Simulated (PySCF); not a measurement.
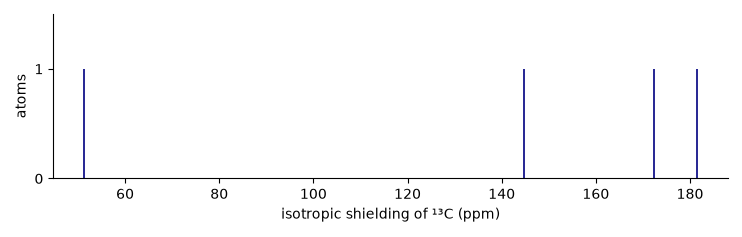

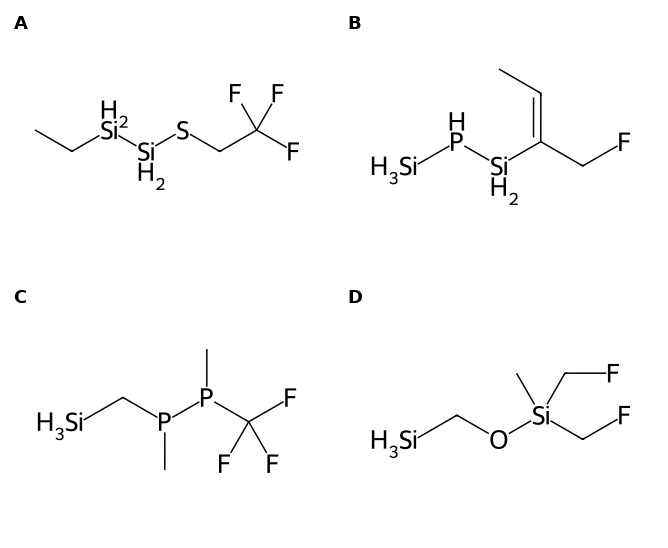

The sticks are computed shieldings of one of the molecules, for one fixed geometry (GFN2-xTB) with near-equal lines merged to their mean. Low shielding means a high chemical shift. Method: GIAO PBE0/pcSseg-1 NMR shielding, non-relativistic, gas phase (PySCF 2.14.0).

Question: Match the spectrum to a structure.

Answer: A, `CC[SiH2][SiH2]SCC(F)(F)F`. Its 4 C atoms give lines at 51.2, 144.7, 172.3, 181.5 ppm.

The geometry is semi-empirical. Around P, Si such bond lengths and angles can be off by a tenth of an ångström or more and by several degrees, and values that hang on the shape move with them.

Cost: 4 timed runs behind this (PBE0/pcSseg-1 NMR shielding; inputs of 20 to 21 atoms) took 75 s to 2 min of wall time each, on one thread of Arm Neoverse N1. The hosts were shared with other jobs, which can slow a run.
